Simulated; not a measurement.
# Ca5Cd3O8 (Cd on 38 % of the Ca sites, one arrangement): spectral function in the small cell's zone

Aim: the bands of Ca5Cd3O8 (Cd on 38 % of the Ca sites, one arrangement) unfolded onto the small cell's zone, to see what the second element does to them. Spin–orbit coupling is left out of the bands unless a step names it.

Method: DFT, PBE, plane-wave PAW, default files, scalar-relativistic, in the first sound run; inputs show where later runs differ.

The structure was built from a prototype and need not be the compound's stable phase.

### 1. Starting point

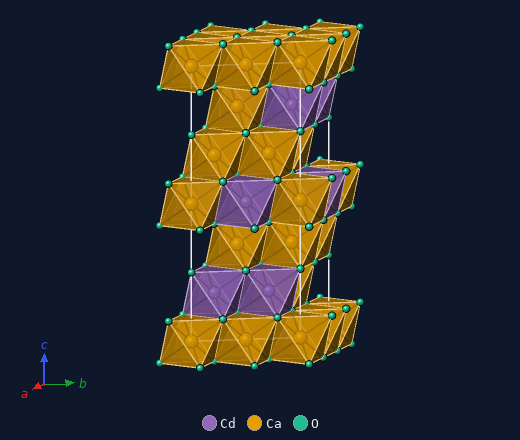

Start, viewed slightly off an axis; cadmium purple, calcium orange, oxygen teal. This picture shows the conventional cell, with its axes. Some periodic images of atoms are drawn too.

### 2. Relaxing the atoms

Atoms near a foreign or missing neighbour move off the ideal sites, so they are relaxed first.

The input, input.yaml:

```yaml
crystal:
  lattice:
    - [0.0, -4.77025, -4.77025]
    - [4.77025, 4.77025, 0.0]
    - [4.77025, 0.0, 4.77025]
  atoms:
    - { symbol: Cd, position: [0.5, 0.0, 0.0] }
    - { symbol: Cd, position: [0.5, 0.5, 0.0] }
    - { symbol: Cd, position: [0.5, 0.0, 0.5] }
    - { symbol: Ca, position: [0.5, 0.5, 0.5] }
    - { symbol: Ca, position: [0.0, 0.0, 0.0] }
    - { symbol: Ca, position: [0.0, 0.5, 0.0] }
    - { symbol: Ca, position: [0.0, 0.0, 0.5] }
    - { symbol: Ca, position: [0.0, 0.5, 0.5] }
    - { symbol: O, position: [0.25, 0.25, 0.25] }
    - { symbol: O, position: [0.25, 0.75, 0.25] }
    - { symbol: O, position: [0.25, 0.25, 0.75] }
    - { symbol: O, position: [0.25, 0.75, 0.75] }
    - { symbol: O, position: [0.75, 0.25, 0.25] }
    - { symbol: O, position: [0.75, 0.75, 0.25] }
    - { symbol: O, position: [0.75, 0.25, 0.75] }
    - { symbol: O, position: [0.75, 0.75, 0.75] }
kpoints:
  mp_grid: { grid: [4, 4, 4] }
scf:
  occupations: { method: fermi_dirac, width: 0.02 }
  n_extra_bands: 13
hamiltonian:
  xc: pbe
  pseudopotentials: { kind: paw }
output:
  forces: true
relax:
  f_tol: 0.04
  max_steps: 40
```

Started as:

```console
dft run input.yaml --threads 4 --pin off --max-ram 12288MiB --backend cpu --events-out ev --progress --plain --runs-dir out
```

Numbers of over 12 decimals in the logs are rounded to 6 here.

Output:

```text
scf.n_extra_bands = 13 over 79 filled bands (N_el = 158.0): the run solves 92 bands
Engine: dft, x86_64-unknown-linux-gnu
Pseudopotentials: kind: paw
Pseudopotential: Cd, paw, valence charge 20, recommended cutoff 420 eV (normal), Cd.paw
Pseudopotential: Ca, paw, valence charge 10, recommended cutoff 420 eV (normal), Ca.paw
Pseudopotential: O, paw, valence charge 6, recommended cutoff 420 eV (normal), O.paw
Functional definition: PBE
  parameter kappa = 0.804
  parameter beta = 0.066725
  exchange = pbe_x(kappa = kappa, mu = beta*pi^2/3)
  correlation = pbe_c(beta = beta)
Crystal: 16 atoms, lattice volume = 217.097 Å³
Basis set: ecut = 420 eV, 4279 PW (Γ), exchange–correlation on 96×96×96 points (8 copies of the dense FFT grid, shifted against one another)
Bands: 92, of which v1, the nominal top of the filled ones, is band 79 counted from 1 (78 counted from 0)
Symmetry: 12 space group operations
Space group: R-3m (ITA 166), of the structure as read, at distance tolerance 6.0e-5 Å
k-points: 13 of 64
Non-local potential: Cd, projectors of the file, l = 0: 3, l = 1: 2, l = 2: 2, l = 3: 1
Non-local potential: Ca, projectors of the file, l = 0: 3, l = 1: 2, l = 2: 2
Non-local potential: O, projectors of the file, l = 0: 2, l = 1: 2, l = 2: 1
PAW form: soft (Blöchl's): semilocal exchange-correlation on the pseudo side does not see the compensation charge
PAW one-centre angular grid: Cd, 590 points (default); XC on 64 Gauss nodes
PAW one-centre angular grid: Ca, 110 points (default); XC on 64 Gauss nodes
PAW one-centre angular grid: O, 110 points (default); XC on 64 Gauss nodes
Initial density: superposition of atomic densities (neutral atoms: chi_scale 0, normalization atom), corrected by the library's trained network
Initial wavefunctions: pseudopotential atomic-orbital guess
Functional: x = pbe(κ = 0.804, μ = 0.219515), c = pbe(β = 0.066725)
SCF iter   1: F=—  HF=-38403.133269 eV  |F-HF|=—  |Δ(HF+E_count)|=         —  Δρ=1.26e-3  dr2=3.10e-3  ethr=1.77e-3  ⟨swp⟩=7.4  Hψ=4657  notcnv=0  defer=26
preconditioner: auto → Resta (q_TF=auto, 2.588 Å⁻¹)  ε∞=4.7  [insulator: Δε(μ)=2.244 eV  Ē_g=14.540 eV  σ=0.020 eV  W_gap=1.00  n_scr=58 (ndim 8)  ℏωp=28.1 eV  f_vac=0.000  D(μ)=0.00/eV (n_scr^D=0)  ε∞_Penn≈4.7]
SCF iter   2: F=—  HF=-38403.135676 eV  |F-HF|=—  |Δ(HF+E_count)|=   2.41e-3  Δρ=5.42e-4  dr2=1.08e-3  ethr=1.96e-6  ⟨swp⟩=3.0  Hψ=2341  notcnv=0  defer=67
SCF iter   3: F=—  HF=-38403.135840 eV  |F-HF|=—  |Δ(HF+E_count)|=   1.64e-4  Δρ=2.70e-4  dr2=3.29e-4  ethr=6.82e-7  ⟨swp⟩=2.0  Hψ=1375  notcnv=0  defer=67
iter 4 did not close the SCF: its close was put off for the readings that it lacked (scf_convergence_deferred on its scf_iter line)
SCF iter   4: F=-38403.135828 eV  HF=-38403.135837 eV  |F-HF|=9.06e-6  |Δ(HF+E_count)|=   2.92e-6  Δρ=7.15e-5  dr2=1.84e-5  ethr=2.09e-7  ⟨swp⟩=2.0  Hψ=1425  notcnv=0  defer=67
iter 5 did not close the SCF: its close was put off for the readings that it lacked (scf_convergence_deferred on its scf_iter line)
SCF iter   5: F=-38403.135833 eV  HF=-38403.135835 eV  |F-HF|=2.00e-6  |Δ(HF+E_count)|=   2.14e-6  Δρ=3.40e-5  dr2=3.50e-6  ethr=1.17e-8  ⟨swp⟩=2.0  Hψ=1600  notcnv=0  defer=67
SCF iter   6: F=-38403.135834 eV  HF=-38403.135834 eV  |F-HF|=4.55e-7  |Δ(HF+E_count)|=   4.77e-7  Δρ=1.62e-5  dr2=5.42e-7  ethr=2.22e-9  ⟨swp⟩=1.5  Hψ=3429  notcnv=0
SCF 1 converged in 6 iterations: F = -38403.135834 eV  dr2 = 5.42e-7
  greatest PAW one-centre occupation: 1.000 electrons in one spin orbital (limit 2), on the Cd atom at site 1 (counted from 0), in its partial waves of l = 0
relax step   1: F+E_penalty+E_count = -38403.13583393 eV  Δ(F+E_penalty+E_count) = +0.000e0 eV  max|allowed force component| = 2.631e-1 eV/Å  Δτ_max = 0.0000 Å  (6 SCF iters, dr2 threshold 4.00e-5 eV, accepted)
Initial density: handed on by an earlier stage of this run
Initial wavefunctions: those handed on with the density
iter 1 solved again at ethr=7.74e-6 eV; its pass at ethr=3.10e-3 eV (dr2=1.22e-2 eV) is discarded
SCF iter   1: F=—  HF=-38403.176172 eV  |F-HF|=—  |Δ(HF+E_count)|=         —  Δρ=3.51e-3  dr2=1.25e-2  ethr=7.74e-6  ⟨swp⟩=2.2  Hψ=3775  notcnv=0  defer=86
preconditioner: auto → Resta (q_TF=auto, 2.588 Å⁻¹)  ε∞=4.7  [insulator: Δε(μ)=2.162 eV  Ē_g=14.548 eV  σ=0.020 eV  W_gap=1.00  n_scr=58 (ndim 8)  ℏωp=28.1 eV  f_vac=0.000  D(μ)=0.00/eV (n_scr^D=0)  ε∞_Penn≈4.7]
SCF iter   2: F=—  HF=-38403.174035 eV  |F-HF|=—  |Δ(HF+E_count)|=   2.14e-3  Δρ=1.58e-3  dr2=1.98e-3  ethr=7.74e-6  ⟨swp⟩=2.0  Hψ=1804  notcnv=0  defer=86
SCF iter   3: F=—  HF=-38403.173778 eV  |F-HF|=—  |Δ(HF+E_count)|=   2.58e-4  Δρ=3.92e-4  dr2=1.68e-4  ethr=1.26e-6  ⟨swp⟩=2.0  Hψ=1718  notcnv=0  defer=86
SCF iter   4: F=—  HF=-38403.173779 eV  |F-HF|=—  |Δ(HF+E_count)|=   1.51e-6  Δρ=5.97e-5  dr2=9.43e-6  ethr=1.06e-7  ⟨swp⟩=2.0  Hψ=1495  notcnv=0  defer=86
iter 5 did not close the SCF: its close was put off for the readings that it lacked (scf_convergence_deferred on its scf_iter line)
SCF iter   5: F=-38403.173779 eV  HF=-38403.173779 eV  |F-HF|=1.00e-8  |Δ(HF+E_count)|=   2.01e-7  Δρ=1.67e-5  dr2=4.48e-7  ethr=5.97e-9  ⟨swp⟩=2.0  Hψ=1492  notcnv=0  defer=86
SCF iter   6: F=-38403.173779 eV  HF=-38403.173779 eV  |F-HF|=2.39e-9  |Δ(HF+E_count)|=   1.71e-7  Δρ=5.31e-6  dr2=4.53e-8  ethr=2.84e-10  ⟨swp⟩=2.0  Hψ=3164  notcnv=0
SCF 2 converged in 6 iterations: F = -38403.173779 eV  dr2 = 4.53e-8
relax step   2: F+E_penalty+E_count = -38403.17377942 eV  Δ(F+E_penalty+E_count) = -3.795e-2 eV  max|allowed force component| = 9.773e-2 eV/Å  Δτ_max = 0.0407 Å  (6 SCF iters, dr2 threshold 4.33e-6 eV, accepted)
SCF iter   1: F=—  HF=-38403.179090 eV  |F-HF|=—  |Δ(HF+E_count)|=         —  Δρ=8.54e-4  dr2=7.40e-4  ethr=4.69e-6  ⟨swp⟩=4.0  Hψ=2502  notcnv=0  defer=86
preconditioner: auto → Resta (q_TF=auto, 2.588 Å⁻¹)  ε∞=4.7  [insulator: Δε(μ)=2.204 eV  Ē_g=14.559 eV  σ=0.020 eV  W_gap=1.00  n_scr=58 (ndim 8)  ℏωp=28.1 eV  f_vac=0.000  D(μ)=0.00/eV (n_scr^D=0)  ε∞_Penn≈4.7]
SCF iter   2: F=—  HF=-38403.178960 eV  |F-HF|=—  |Δ(HF+E_count)|=   1.30e-4  Δρ=3.81e-4  dr2=1.24e-4  ethr=4.69e-7  ⟨swp⟩=2.2  Hψ=1889  notcnv=0  defer=86
SCF iter   3: F=—  HF=-38403.178958 eV  |F-HF|=—  |Δ(HF+E_count)|=   2.35e-6  Δρ=9.03e-5  dr2=1.14e-5  ethr=7.82e-8  ⟨swp⟩=2.0  Hψ=1718  notcnv=0  defer=86
SCF iter   4: F=—  HF=-38403.178781 eV  |F-HF|=—  |Δ(HF+E_count)|=   1.77e-4  Δρ=1.62e-5  dr2=9.36e-7  ethr=7.20e-9  ⟨swp⟩=2.0  Hψ=1713  notcnv=0  defer=86
iter 5 did not close the SCF: its close was put off for the readings that it lacked (scf_convergence_deferred on its scf_iter line)
SCF iter   5: F=-38403.178780 eV  HF=-38403.178780 eV  |F-HF|=1.23e-8  |Δ(HF+E_count)|=   1.42e-7  Δρ=3.92e-6  dr2=4.39e-8  ethr=5.92e-10  ⟨swp⟩=2.0  Hψ=1713  notcnv=0  defer=86
SCF iter   6: F=-38403.178780 eV  HF=-38403.178780 eV  |F-HF|=1.01e-9  |Δ(HF+E_count)|=   3.18e-9  Δρ=1.07e-6  dr2=2.46e-9  ethr=2.78e-11  ⟨swp⟩=1.5  Hψ=3164  notcnv=0
SCF 3 converged in 6 iterations: F = -38403.178780 eV  dr2 = 2.46e-9
  greatest PAW one-centre occupation: 1.000 electrons in one spin orbital (limit 2), on the Cd atom at site 2 (counted from 0), in its partial waves of l = 0
relax step   3: F+E_penalty+E_count = -38403.17878041 eV  Δ(F+E_penalty+E_count) = -5.001e-3 eV  max|allowed force component| = 1.686e-2 eV/Å  Δτ_max = 0.0142 Å  (6 SCF iters, accepted)
SCF converged after 6 iterations
Free energy (F): -38403.178780 eV
Harris-Foulkes:  -38403.178780 eV  (|F-HF|=1.01e-9)
Internal energy: -38403.178780 eV  (E = F + TS)
E sigma→0 (E₀):  -38403.178780 eV
Fermi energy:    10.489675 eV
--- Per-component energies (eV) ---
  E_band       = -1666.826455
  E_kinetic    = 4319.885404
  E_local      = -15149.962919  (includes V_loc(G=0)·N_el)
  E_nonlocal   = 808.621473
  E_hartree    = 6439.223769
  E_xc         = -1817.090651
  E_vxc        = -2288.036271  (∫ρ·V_xc dr)
  E_paw        = -17810.322654  (= ΣΔE_a)
  E_vpaw       = -2235.800672  (= ΣTr[D̂ρ^β])
  E_aug_tail   = 0.019226  (compensation charges beyond the density's cutoff)
  E_ewald      = -15193.552428
  E_smearing   = -0.000000  (= −TS)
  E_closure    = -0.000000  (closes the sum)
  Σ components = -38403.178780   (vs F -38403.178780, Δ=0.00e0)
--- Forces (eV/Å), atoms counted from 1 ---
  atom   1  Cd     0.00000000     0.00000000     0.00000000
  atom   2  Cd     0.00000000    -0.00000000     0.00000000
  atom   3  Cd     0.00000000    -0.00000000    -0.00000000
  atom   4  Ca     0.00000000    -0.00000000    -0.00000000
  atom   5  Ca    -0.00000000     0.00000000    -0.00000000
  atom   6  Ca     0.00000000     0.00000000     0.00000000
  atom   7  Ca     0.00000000    -0.00000000     0.00000000
  atom   8  Ca     0.00000000    -0.00000000    -0.00000000
  atom   9  O     -0.00047239     0.00097974     0.00097974
  atom  10  O     -0.00097974     0.00047239     0.00097974
  atom  11  O     -0.00097974     0.00097974     0.00047239
  atom  12  O      0.01685943    -0.01685943    -0.01685943
  atom  13  O     -0.01685943     0.01685943     0.01685943
  atom  14  O      0.00097974    -0.00097974    -0.00047239
  atom  15  O      0.00097974    -0.00047239    -0.00097974
  atom  16  O      0.00047239    -0.00097974    -0.00097974
  max |Σ_I F_I| component: 7.37e-18 eV/Å
--- Relaxed structure (3 steps of the walk, 3 accepted, 0 SCFs on fresh bases) ---
  F+E_penalty+E_count = -38403.17878041 eV   max|allowed force component| = 1.686e-2 eV/Å
  atoms:
    - { symbol: Cd, position: [0.5, 0.0, 0.0] }
    - { symbol: Cd, position: [0.5, 0.5, 0.0] }
    - { symbol: Cd, position: [0.5, 0, 0.5] }
    - { symbol: Ca, position: [0.5, 0.5, 0.5] }
    - { symbol: Ca, position: [0, 0, 0] }
    - { symbol: Ca, position: [0, 0.5, 0] }
    - { symbol: Ca, position: [0.0, 0.0, 0.5] }
    - { symbol: Ca, position: [0.0, 0.5, 0.5] }
    - { symbol: O, position: [0.245056, 0.249998, 0.249998] }
    - { symbol: O, position: [0.245056, 0.745060, 0.249998] }
    - { symbol: O, position: [0.245056, 0.249998, 0.745060] }
    - { symbol: O, position: [0.246404, 0.748801, 0.748801] }
    - { symbol: O, position: [0.753596, 0.251199, 0.251199] }
    - { symbol: O, position: [0.754944, 0.750002, 0.254940] }
    - { symbol: O, position: [0.754944, 0.254940, 0.750002] }
    - { symbol: O, position: [0.754944, 0.750002, 0.750002] }
```

The job ended after 7.4 s (4 threads of Intel Xeon Platinum 8488C (Sapphire Rapids), shared host; peak memory 0.92 GiB; 27 s of CPU time).

Step by step:

| step | energy less that of the first step (eV) | largest force component (eV/Å) |
| --- | --- | --- |
| 1 | 0.0000 | 0.2631 |
| 2 | -0.0379 | 0.0977 |
| 3 | -0.0429 | 0.0169 |

The run keeps the 12 symmetry operations that it works with, so distortions that break them were not tested.

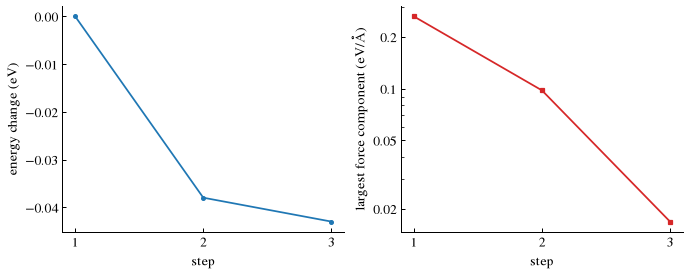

Energy and largest force along the relaxation.

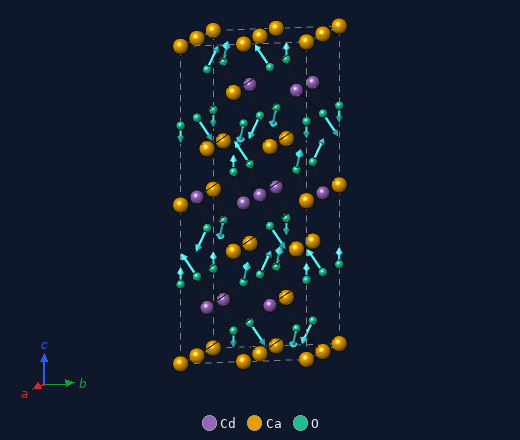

Displacements in the relaxation, exaggerated; the longest in the cell stands for 0.03 Å. Bonds to atoms that aren't drawn are left out. Some periodic images of atoms are drawn too.

The atoms that moved most (Å):

| atom | dx | dy | dz | length |
| --- | --- | --- | --- | --- |
| O14 | 0.024 | -0.024 | 0.000 | 0.033 |
| O9 | 0.000 | 0.024 | 0.024 | 0.033 |
| O16 | 0.000 | -0.024 | -0.024 | 0.033 |
| O15 | 0.024 | 0.000 | -0.024 | 0.033 |
| O11 | -0.024 | 0.024 | 0.000 | 0.033 |
| O10 | -0.024 | 0.000 | 0.024 | 0.033 |
| O12 | -0.011 | 0.011 | 0.011 | 0.020 |
| O13 | 0.011 | -0.011 | -0.011 | 0.020 |

Final coordinates:

```cif
data_structure
_symmetry_space_group_name_H-M 'P 1'
_symmetry_Int_Tables_number 1
_cell_length_a 6.7462
_cell_length_b 6.7462
_cell_length_c 6.7462
_cell_angle_alpha 60.000
_cell_angle_beta 120.000
_cell_angle_gamma 120.000
_cell_volume 217.10
loop_
_atom_site_label
_atom_site_type_symbol
_atom_site_fract_x
_atom_site_fract_y
_atom_site_fract_z
_atom_site_occupancy
Cd1 Cd 0.50000 0.00000 0.00000 1
Cd2 Cd 0.50000 0.50000 0.00000 1
Cd3 Cd 0.50000 0.00000 0.50000 1
Ca4 Ca 0.50000 0.50000 0.50000 1
Ca5 Ca 0.00000 0.00000 0.00000 1
Ca6 Ca 0.00000 0.50000 0.00000 1
Ca7 Ca 0.00000 0.00000 0.50000 1
Ca8 Ca 0.00000 0.50000 0.50000 1
O9 O 0.24506 0.25000 0.25000 1
O10 O 0.24506 0.74506 0.25000 1
O11 O 0.24506 0.25000 0.74506 1
O12 O 0.24640 0.74880 0.74880 1
O13 O 0.75360 0.25120 0.25120 1
O14 O 0.75494 0.75000 0.25494 1
O15 O 0.75494 0.25494 0.75000 1
O16 O 0.75494 0.75000 0.75000 1
```

This step gave:

```yaml
free_energy: -38403.1788 eV
fermi_energy: 10.49 eV
gap_by_band_count: 2.200 eV
symmetry_operations: 12
```

The relaxation ends 2.7 meV an atom lower, with a largest force component of 0.017 eV/Å.

(Part 1 of 3 ends here.)

[Logs are printed without paths, hosts, clocks, repeated set-up lines and the standing remarks that a program may print on its own settings, such as how far it seeks lower states.]

[Hosts, paths, dates, database ids (printed as entryN), source tags and the programs' standing remarks are cut or masked in the printed files.]

[Maps of the electrostatic potential energy from the program leave out the sawtooth potential of an applied field or a dipole correction, so their vacuum need not be flat; work functions include it.]
